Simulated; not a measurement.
## GaAs: single-point calculation

System: GaAs (Pm-3m, 2 atoms in the cell).
Method: DFT, pw91, plane waves, PAW.

The structure was built on a prototype by a generator. The geometry comes from this level: r2SCAN.

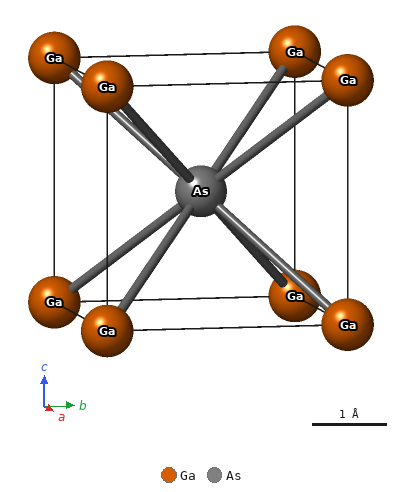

The input geometry (ball-and-stick view of the cell of the calculation, seen slightly off an axis). Near neighbours in the crystal (not all of them lie inside the picture): Ga has 8 As at 2.88 Å; As has 8 Ga at 2.88 Å.

### Input file
```yaml
crystal:
  lattice:
    - [3.3286687147, 0.0, 0.0]
    - [0.0, 3.3286687147, 0.0]
    - [0.0, 0.0, 3.3286687147]
  atoms:
    - { symbol: Ga, position: [0.0, 0.0, 0.0] }
    - { symbol: As, position: [0.5, 0.5, 0.5] }
kpoints:
  mp_grid: { grid: [6, 6, 6] }
hamiltonian:
  xc: pw91
scf:
  occupations: { method: fermi_dirac, width: 0.02 }
  n_extra_bands: 4
output:
  forces: true
  stress: true
  eigenvalues: true
```

Command:
```bash
dft run input.yaml --threads 4 --pin off --max-ram 3686MiB --backend cpu --events-out ev --progress --plain --runs-dir out
```

### Log
```
Error: YAML parse error: error: line 12 column 7: hamiltonian.xc: unknown variant `pw91`, expected one of `lda`, `lda-pw`, `pw92`, `pbe`, `pbesol`, `rpbe`, `revpbe`, `blyp`, `pbe0`, `revpbe0`, `b3lyp`, `b3lyp5`, `hse06`, `wpbeh`, `hiss`, `lc_wpbe`, `cam_b3lyp`, `hf`, `r2scan`, `r2scanh`, `r2scan0`, `r2scan50`
  --> <input>:12:7
   |
10 |   mp_grid: { grid: [6, 6, 6] }
11 | hamiltonian:
12 |   xc: pw91
   |       ^ hamiltonian.xc: unknown variant `pw91`, expected one of `lda`, `lda-pw`, `pw92`, `pbe`, `pbesol`, `rpbe`, `revpbe`, `blyp`, `pbe0`, `revpbe0`, `b3lyp`, `b3lyp5`, `hse06`, `wpbeh`, `hiss`, `lc_wpbe`, `cam_b3lyp`, `hf`, `r2scan`, `r2scanh`, `r2scan0`, `r2scan50`
13 | scf:
14 |   occupations: { method: fermi_dirac, width: 0.02 }
   |
```

### Outcome

```tsv
quantity	value
outcome	refused by the program
space group (tolerance 0.01 Å)	Pm-3m (221)
hardware	4 CPU threads, shared host
```

Some settings of this run were drawn to be unusual or wrong. The program refused the input: “YAML parse error: error: line 12 column 7: hamiltonian.xc: unknown variant `pw91`, expected one of `lda`, `lda-pw`, `pw92`, `pbe`, `pbesol`, `rpbe`, `revpbe`, `blyp`, `pbe0`, `revpbe0`, `b3lyp`, `b3lyp5`, `hse06`, `wpbeh`, `hiss`, `lc_wpbe`, `cam_b3lyp`, `hf`, `r2scan`, `r2scanh`, `r2scan0`, `r2scan50` --> …”

Cost: the run behind this (2 atoms in its input) lasted 0.02 s of wall time on 4 threads (processor not recorded). The program was a development build.
